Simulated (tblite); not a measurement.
**Geometry relaxation, with input and output: C$_{6}$H$_{6}$F$_{2}$ (part 1 of 3)**

The run: geometry relaxation of C$_{6}$H$_{6}$F$_{2}$, SMILES FC1=C(F)CCC=C1. Method and program: GFN2-xTB geometry optimisation, gas phase (tblite 0.8.0).

It belongs to a series of runs on one base structure; here: constitutional isomer.

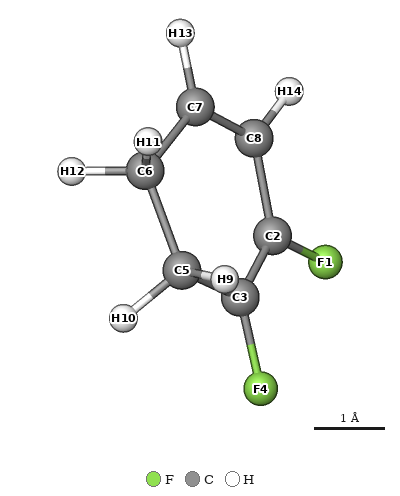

Figure 1. The starting structure (ball-and-stick view, seen at a tilt; atoms are numbered from 1 in the order of the input). Bond lengths as drawn: C–C 1.32 to 1.54 Å, C–F 1.36 Å and C–H 1.09 to 1.10 Å.

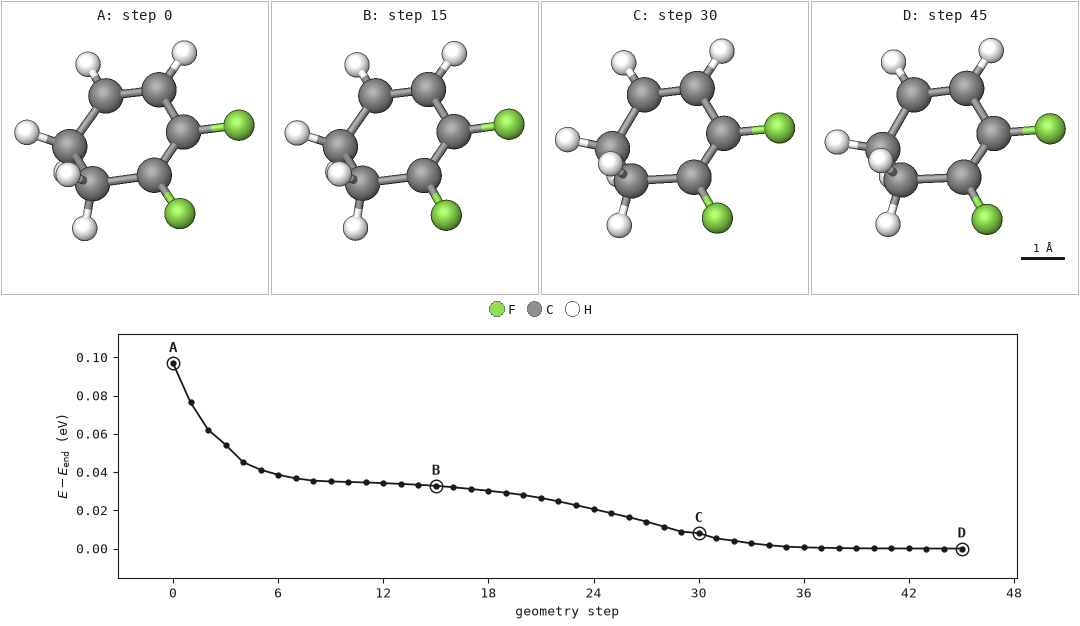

Figure 2. Frames of the relaxation (ball-and-stick view, seen at a tilt) above the curves, on which the letters mark them (steps are counted from 0).

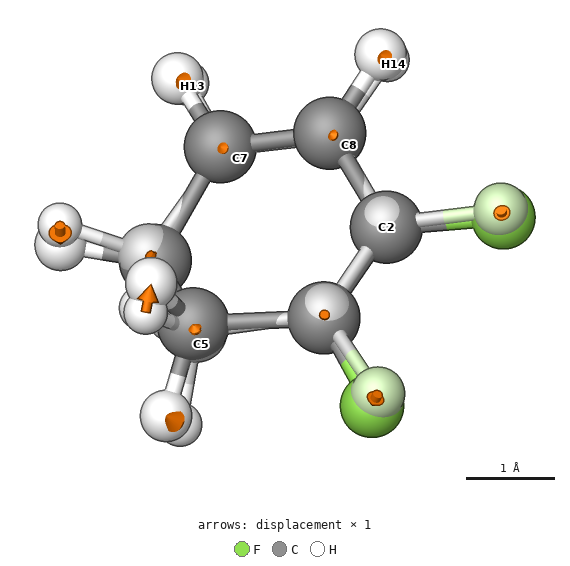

Figure 3. Start (faint) and end (solid) with the displacements as orange arrows, at true length (ball-and-stick view, seen at a tilt). The two geometries are laid on each other by the best rigid fit. The atom that moves furthest after the best rigid fit is H12 (0.38 Å). By element the largest moves are H 0.38 Å, F 0.23 Å, C 0.12 Å. Among the contacts that change: C3–F4 1.364 → 1.347 Å, C7–C8 1.346 → 1.331 Å, C2–C3 1.319 → 1.334 Å, C7–H13 1.091 → 1.079 Å. Among the angles that change: C3–C5–C6 114.9° → 111.0°, C2–C3–F4 119.7° → 122.8°, C5–C6–C7 114.7° → 111.9°. After 45 geometry steps the energy has fallen by 0.097 eV. The largest force component goes from 0.99 to 0.007 eV/Å. (Atoms are counted from 1 in the order of the input.)

These pictures come from the run below.

**Input file**
```
{"job": {"kind": "relax", "xc": "GFN2-xTB", "basis": "xTB"}, "charge": 0, "multiplicity": 1}
F      2.604600     1.260800     0.124000
C      1.391500     0.658000     0.030200
C      0.311200     1.347600    -0.281700
F      0.411200     2.686300    -0.523700
C     -1.048500     0.705900    -0.402800
C     -1.143400    -0.722900     0.157100
C      0.183500    -1.416000     0.342000
C      1.357500    -0.758900     0.288700
H     -1.309000     0.684000    -1.473200
H     -1.800800     1.335800     0.088700
H     -1.776600    -1.327500    -0.501300
H     -1.647700    -0.694400     1.134700
H      0.164400    -2.484000     0.564700
H      2.301400    -1.275100     0.430400
```

The first line tells a small driver script what to run in tblite; the rest is the geometry in Å.

Launched with:
```bash
OMP_NUM_THREADS=1 python <driver script> task.json out
```

**What the program printed**
```
step      E/eV     max force
  0    -689.26336    1.074
  1    -689.28387    0.949
  2    -689.29810    0.367
  3    -689.30600    0.315
  4    -689.31508    0.341
  5    -689.31910    0.264
  6    -689.32171    0.117
  7    -689.32358    0.111
  8    -689.32480    0.099
  9    -689.32522    0.050
 10    -689.32546    0.050
 11    -689.32574    0.057
 12    -689.32609    0.076
 13    -689.32649    0.067
 14    -689.32694    0.059
 15    -689.32749    0.072
 16    -689.32824    0.082
 17    -689.32914    0.110
 18    -689.33009    0.121
 19    -689.33110    0.113
 20    -689.33232    0.098
 21    -689.33384    0.119
 22    -689.33565    0.129
 23    -689.33762    0.104
 24    -689.33968    0.105
 25    -689.34177    0.110
 26    -689.34389    0.105
 27    -689.34616    0.103
 28    -689.34877    0.116
 29    -689.35144    0.170
 30    -689.35221    0.176
 31    -689.35503    0.108
 32    -689.35616    0.078
 33    -689.35759    0.081
 34    -689.35853    0.096
 35    -689.35932    0.065
 36    -689.35967    0.041
 37    -689.35988    0.032
 38    -689.36004    0.035
 39    -689.36016    0.030
 40    -689.36021    0.018
 41    -689.36024    0.011
 42    -689.36026    0.011
 43    -689.36028    0.011
 44    -689.36029    0.010
 45    -689.36030    0.008
```

**Trajectory as extended XYZ (Å, eV, eV/Å), 46 frames, from step=0 to step=45**
```
14
Properties=species:S:1:pos:R:3:forces:R:3 step=0 energy=-689.26336
F     2.6046    1.2608    0.1240   -0.1650  -0.1580  -0.0340
C     1.3915    0.6580    0.0302    0.9900  -0.2360   0.2090
C     0.3112    1.3476   -0.2817   -0.7350   0.5720  -0.0300
F     0.4112    2.6863   -0.5237   -0.4250  -0.5460   0.0290
C    -1.0485    0.7059   -0.4028   -0.0360   0.3180  -0.4130
C    -1.1434   -0.7229    0.1571    0.2630  -0.1520   0.3020
C     0.1835   -1.4160    0.3420    0.5360   0.3030  -0.0510
C     1.3575   -0.7589    0.2887   -0.6880  -0.8220   0.0650
H    -1.3090    0.6840   -1.4732    0.0780   0.1260   0.1340
H    -1.8008    1.3358    0.0887    0.2120   0.0310  -0.1020
H    -1.7766   -1.3275   -0.5013    0.0920   0.0470   0.0980
H    -1.6477   -0.6944    1.1347    0.1230  -0.0920  -0.0970
H     0.1644   -2.4840    0.5647   -0.0680   0.4040  -0.1160
H     2.3014   -1.2751    0.4304   -0.1760   0.2050   0.0070
14
Properties=species:S:1:pos:R:3:forces:R:3 step=1 energy=-689.28387
F     2.6022    1.2586    0.1235    0.1910  -0.0360   0.0100
C     1.4057    0.6547    0.0332   -0.7440   0.1500  -0.1450
C     0.3006    1.3557   -0.2821    0.6490  -0.5860   0.3700
F     0.4051    2.6785   -0.5233   -0.3920  -0.0660  -0.0530
C    -1.0490    0.7104   -0.4087   -0.0440   0.0340  -0.0730
C    -1.1396   -0.7251    0.1614    0.2250   0.0680   0.0190
C     0.1912   -1.4117    0.3413   -0.5700  -0.3030   0.0190
C     1.3477   -0.7706    0.2896    0.5400   0.1810  -0.0330
H    -1.3078    0.6858   -1.4713    0.0110   0.1030  -0.0750
H    -1.7978    1.3363    0.0872    0.1090   0.0690  -0.0830
H    -1.7753   -1.3268   -0.4999    0.1400   0.0500   0.1250
H    -1.6459   -0.6957    1.1334    0.1050  -0.0750   0.0010
H     0.1634   -2.4783    0.5630   -0.0590   0.3190  -0.1020
H     2.2988   -1.2722    0.4305   -0.1610   0.0910   0.0190
14
Properties=species:S:1:pos:R:3:forces:R:3 step=2 energy=-689.29810
F     2.6037    1.2578    0.1235    0.0670  -0.0780  -0.0010
C     1.4009    0.6555    0.0323   -0.1100  -0.1220   0.0120
C     0.3051    1.3514   -0.2784    0.0700  -0.2140   0.1660
F     0.3999    2.6762   -0.5237   -0.3490  -0.1090  -0.0300
C    -1.0496    0.7116   -0.4106    0.0770  -0.0550   0.0260
C    -1.1366   -0.7248    0.1625    0.0720   0.1140  -0.0490
C     0.1869   -1.4139    0.3413   -0.0420   0.0650  -0.0230
C     1.3512   -0.7712    0.2895   -0.0290   0.0840  -0.0430
H    -1.3075    0.6872   -1.4717    0.0160   0.1010  -0.1110
H    -1.7961    1.3371    0.0861    0.0900   0.0890  -0.0650
H    -1.7736   -1.3261   -0.4983    0.1300   0.0470   0.1200
H    -1.6445   -0.6968    1.1331    0.0970  -0.0580   0.0210
H     0.1626   -2.4739    0.5617   -0.0780   0.1160  -0.0590
H     2.2967   -1.2707    0.4307   -0.0130   0.0200   0.0350
14
Properties=species:S:1:pos:R:3:forces:R:3 step=3 energy=-689.30600
F     2.6053    1.2556    0.1234   -0.0190  -0.1160  -0.0050
C     1.3988    0.6530    0.0326    0.2150  -0.1090   0.0650
C     0.3068    1.3466   -0.2739   -0.1900   0.0160   0.0340
F     0.3904    2.6723   -0.5244   -0.2880  -0.1280  -0.0070
C    -1.0483    0.7116   -0.4115    0.0620  -0.0730   0.0230
C    -1.1336   -0.7227    0.1624   -0.0270   0.1020  -0.0280
C     0.1856   -1.4128    0.3408    0.0620   0.1400  -0.0390
C     1.3506   -0.7711    0.2887   -0.0570   0.0090  -0.0190
H    -1.3069    0.6900   -1.4738    0.0410   0.0910  -0.0730
H    -1.7933    1.3392    0.0842    0.0820   0.0860  -0.0540
H    -1.7702   -1.3249   -0.4952    0.0910   0.0200   0.0760
H    -1.6419   -0.6984    1.1332    0.0960  -0.0330   0.0250
H     0.1607   -2.4693    0.5598   -0.0820  -0.0030  -0.0330
H     2.2954   -1.2694    0.4315    0.0160  -0.0020   0.0350
14
Properties=species:S:1:pos:R:3:forces:R:3 step=4 energy=-689.31508
F     2.6071    1.2498    0.1232   -0.0110  -0.0910  -0.0010
C     1.4000    0.6484    0.0341    0.2410   0.0350   0.0430
C     0.3059    1.3400   -0.2663   -0.2010   0.0960  -0.0640
F     0.3699    2.6634   -0.5255   -0.1750  -0.0430   0.0120
C    -1.0459    0.7104   -0.4132   -0.0180  -0.0610   0.0110
C    -1.1295   -0.7179    0.1625   -0.1410   0.0450   0.0010
C     0.1830   -1.4096    0.3392    0.2670   0.2060  -0.0490
C     1.3512   -0.7715    0.2874   -0.1810  -0.0780   0.0130
H    -1.3049    0.6960   -1.4779    0.0740   0.0590  -0.0120
H    -1.7872    1.3440    0.0801    0.0510   0.0700  -0.0380
H    -1.7635   -1.3228   -0.4892    0.0010  -0.0350  -0.0130
H    -1.6357   -0.7016    1.1339    0.0710   0.0200   0.0550
H     0.1560   -2.4621    0.5562   -0.0860  -0.1470  -0.0010
H     2.2930   -1.2671    0.4333    0.1070  -0.0760   0.0410
14
Properties=species:S:1:pos:R:3:forces:R:3 step=5 energy=-689.31910
F     2.6086    1.2454    0.1232    0.0190  -0.0540   0.0030
C     1.4014    0.6476    0.0349    0.2050   0.0300   0.0360
C     0.3049    1.3360   -0.2623   -0.1930   0.1420  -0.1100
F     0.3556    2.6583   -0.5261   -0.1090   0.0100   0.0210
C    -1.0454    0.7091   -0.4142   -0.0400  -0.0260   0.0050
C    -1.1291   -0.7147    0.1627   -0.0990  -0.0230   0.0130
C     0.1845   -1.4055    0.3377    0.0320  -0.0110  -0.0190
C     1.3501   -0.7725    0.2869    0.0790   0.0230   0.0200
H    -1.3026    0.7003   -1.4803    0.0810   0.0320   0.0130
H    -1.7830    1.3478    0.0772    0.0210   0.0630  -0.0240
H    -1.7598   -1.3223   -0.4862   -0.0500  -0.0650  -0.0540
H    -1.6312   -0.7030    1.1352    0.0470   0.0470   0.0760
H     0.1520   -2.4599    0.5541   -0.0700  -0.0950  -0.0110
H     2.2932   -1.2671    0.4350    0.0770  -0.0720   0.0310
14
Properties=species:S:1:pos:R:3:forces:R:3 step=6 energy=-689.32171
F     2.6105    1.2419    0.1232    0.0730   0.0050   0.0050
C     1.4042    0.6477    0.0357   -0.0410   0.0990  -0.0190
C     0.3022    1.3350   -0.2612    0.0360   0.0160  -0.0550
F     0.3445    2.6555   -0.5261   -0.0690   0.0770   0.0140
C    -1.0458    0.7078   -0.4147   -0.0520   0.0060  -0.0040
C    -1.1302   -0.7131    0.1629   -0.0420  -0.0750   0.0160
C     0.1849   -1.4041    0.3365    0.0420  -0.0340  -0.0110
C     1.3518   -0.7720    0.2868    0.0400  -0.0250   0.0300
H    -1.2998    0.7036   -1.4817    0.0670   0.0060   0.0150
H    -1.7800    1.3514    0.0749   -0.0090   0.0500  -0.0150
H    -1.7583   -1.3231   -0.4851   -0.0760  -0.0680  -0.0570
H    -1.6275   -0.7031    1.1374    0.0240   0.0560   0.0750
H     0.1483   -2.4597    0.5524   -0.0500  -0.0540  -0.0180
H     2.2946   -1.2683    0.4366    0.0570  -0.0600   0.0240
14
Properties=species:S:1:pos:R:3:forces:R:3 step=7 energy=-689.32358
F     2.6129    1.2400    0.1234    0.0690   0.0320   0.0020
C     1.4054    0.6498    0.0359   -0.0980   0.0390  -0.0220
C     0.3010    1.3349   -0.2620    0.0970  -0.0170  -0.0220
F     0.3370    2.6557   -0.5258   -0.0470   0.0850   0.0110
C    -1.0470    0.7070   -0.4148   -0.0160   0.0150   0.0030
C    -1.1320   -0.7136    0.1633    0.0200  -0.0770   0.0060
C     0.1865   -1.4036    0.3356   -0.0550  -0.0960   0.0010
C     1.3531   -0.7722    0.2874    0.0790   0.0120   0.0200
H    -1.2968    0.7055   -1.4822    0.0440  -0.0120   0.0020
H    -1.7786    1.3544    0.0734   -0.0240   0.0350  -0.0100
H    -1.7591   -1.3249   -0.4858   -0.0680  -0.0500  -0.0240
H    -1.6250   -0.7019    1.1402    0.0160   0.0460   0.0490
H     0.1452   -2.4612    0.5512   -0.0250   0.0110  -0.0290
H     2.2967   -1.2704    0.4380    0.0080  -0.0230   0.0130
14
Properties=species:S:1:pos:R:3:forces:R:3 step=8 energy=-689.32480
F     2.6156    1.2392    0.1235    0.0250   0.0320  -0.0030
C     1.4058    0.6514    0.0359   -0.0720   0.0010  -0.0150
C     0.3008    1.3355   -0.2634    0.0960  -0.0210   0.0070
F     0.3309    2.6574   -0.5253   -0.0270   0.0560   0.0120
C    -1.0479    0.7066   -0.4146    0.0190   0.0100   0.0070
C    -1.1332   -0.7154    0.1635    0.0380  -0.0410  -0.0040
C     0.1873   -1.4045    0.3349   -0.0440  -0.0590  -0.0020
C     1.3549   -0.7722    0.2882    0.0190  -0.0030   0.0100
H    -1.2938    0.7066   -1.4826    0.0220  -0.0250  -0.0050
H    -1.7781    1.3573    0.0721   -0.0210   0.0100  -0.0120
H    -1.7611   -1.3273   -0.4867   -0.0440  -0.0200   0.0210
H    -1.6228   -0.7001    1.1432    0.0180   0.0270   0.0080
H     0.1424   -2.4625    0.5499   -0.0020   0.0230  -0.0300
H     2.2987   -1.2724    0.4393   -0.0260   0.0100   0.0050
14
Properties=species:S:1:pos:R:3:forces:R:3 step=9 energy=-689.32522
F     2.6167    1.2393    0.1235   -0.0050   0.0170  -0.0050
C     1.4056    0.6519    0.0358   -0.0110  -0.0170  -0.0030
C     0.3017    1.3359   -0.2641    0.0380   0.0030   0.0080
F     0.3283    2.6588   -0.5249   -0.0130   0.0240   0.0160
C    -1.0479    0.7065   -0.4144    0.0300   0.0010   0.0050
C    -1.1333   -0.7167    0.1635    0.0210  -0.0050  -0.0080
C     0.1874   -1.4055    0.3345   -0.0220  -0.0210  -0.0080
C     1.3553   -0.7725    0.2887   -0.0160   0.0000   0.0020
H    -1.2923    0.7066   -1.4828    0.0160  -0.0270  -0.0030
H    -1.7783    1.3585    0.0715   -0.0090  -0.0070  -0.0160
H    -1.7626   -1.3285   -0.4867   -0.0280  -0.0040   0.0410
H    -1.6217   -0.6990    1.1444    0.0220   0.0160  -0.0100
H     0.1414   -2.4628    0.5489    0.0050   0.0030  -0.0240
H     2.2990   -1.2730    0.4399   -0.0290   0.0160   0.0040
14
Properties=species:S:1:pos:R:3:forces:R:3 step=10 energy=-689.32546
F     2.6172    1.2397    0.1233   -0.0190   0.0040  -0.0040
C     1.4056    0.6518    0.0358    0.0260  -0.0110   0.0040
C     0.3026    1.3363   -0.2644   -0.0100   0.0190   0.0060
F     0.3266    2.6600   -0.5243   -0.0010   0.0010   0.0190
C    -1.0472    0.7065   -0.4143    0.0250  -0.0050  -0.0020
C    -1.1329   -0.7174    0.1634    0.0010   0.0180  -0.0070
C     0.1871   -1.4062    0.3341    0.0010   0.0070  -0.0130
C     1.3551   -0.7727    0.2890   -0.0320   0.0000  -0.0040
H    -1.2912    0.7060   -1.4829    0.0160  -0.0260   0.0010
H    -1.7785    1.3589    0.0708    0.0040  -0.0190  -0.0190
H    -1.7639   -1.3292   -0.4859   -0.0190   0.0060   0.0460
H    -1.6207   -0.6981    1.1448    0.0230   0.0100  -0.0130
H     0.1409   -2.4630    0.5480    0.0080  -0.0180  -0.0190
H     2.2986   -1.2731    0.4403   -0.0220   0.0130   0.0050
14
Properties=species:S:1:pos:R:3:forces:R:3 step=11 energy=-689.32574
F     2.6174    1.2401    0.1231   -0.0220  -0.0090  -0.0020
C     1.4057    0.6517    0.0358    0.0430   0.0020   0.0070
C     0.3036    1.3370   -0.2644   -0.0500   0.0260   0.0050
F     0.3248    2.6612   -0.5233    0.0130  -0.0180   0.0220
C    -1.0462    0.7064   -0.4142    0.0110  -0.0100  -0.0110
C    -1.1325   -0.7178    0.1632   -0.0170   0.0320  -0.0020
C     0.1867   -1.4071    0.3335    0.0180   0.0250  -0.0180
C     1.3545   -0.7729    0.2892   -0.0340   0.0050  -0.0090
H    -1.2896    0.7049   -1.4830    0.0170  -0.0220   0.0000
H    -1.7786    1.3591    0.0696    0.0150  -0.0270  -0.0210
H    -1.7657   -1.3298   -0.4840   -0.0120   0.0140   0.0420
H    -1.6191   -0.6969    1.1450    0.0210   0.0080  -0.0060
H     0.1405   -2.4635    0.5465    0.0090  -0.0320  -0.0140
H     2.2977   -1.2728    0.4408   -0.0110   0.0060   0.0070
```

Run time: the GFN2-xTB geometry optimisation behind this (14 atoms in its input) took 0.38 s of wall time on one thread of Arm Neoverse N1, with a peak memory of 0.18 GiB. The host was shared, so the time is rough.
